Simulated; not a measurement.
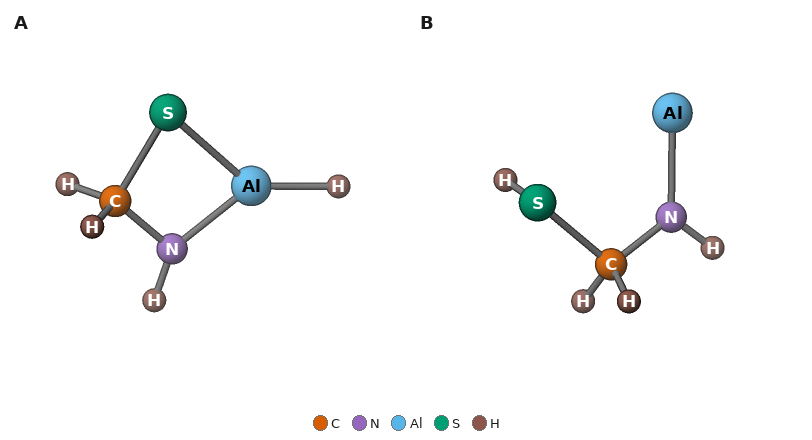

2 stationary structures of one formula. Geometries: PBE0-D4/def2-TZVP. Electronic energies: PBE0-D4/def2-TZVPP, without zero-point energy. No frequency run is at hand to confirm each as a minimum. Each is one conformer, not always the lowest.

Question: Which structure is the most stable?

Answer: A is lowest (Cs); B lies 1.169 eV above it (C1).

Give E(B) − E(A) in eV at these levels too: RHF-CCSD(T) (frozen core)/def2-TZVPP; B3LYP-D4/def2-TZVPP; PBE0-D4/def2-TZVPP; r2SCAN-D4/def2-TZVPP; PBE-D4/def2-TZVPP; PBE0-D4/def2-TZVP; ωB97M-V/def2-TZVPP.

| level | E(B) − E(A) (eV) |
| --- | --- |
| RHF-CCSD(T) (frozen core)/def2-TZVPP | +1.162 |
| B3LYP-D4/def2-TZVPP | +1.061 |
| PBE0-D4/def2-TZVPP | +1.169 |
| r2SCAN-D4/def2-TZVPP | +1.333 |
| PBE-D4/def2-TZVPP | +1.077 |
| PBE0-D4/def2-TZVP | +1.179 |
| ωB97M-V/def2-TZVPP | +1.136 |

Run times: 14 timed runs behind this (inputs of 8 atoms) took 1.6 to 27 s of wall time each (median 2.8 s), on 2 threads of Intel Xeon 6975P-C. The hosts were shared, and the program was a development build.
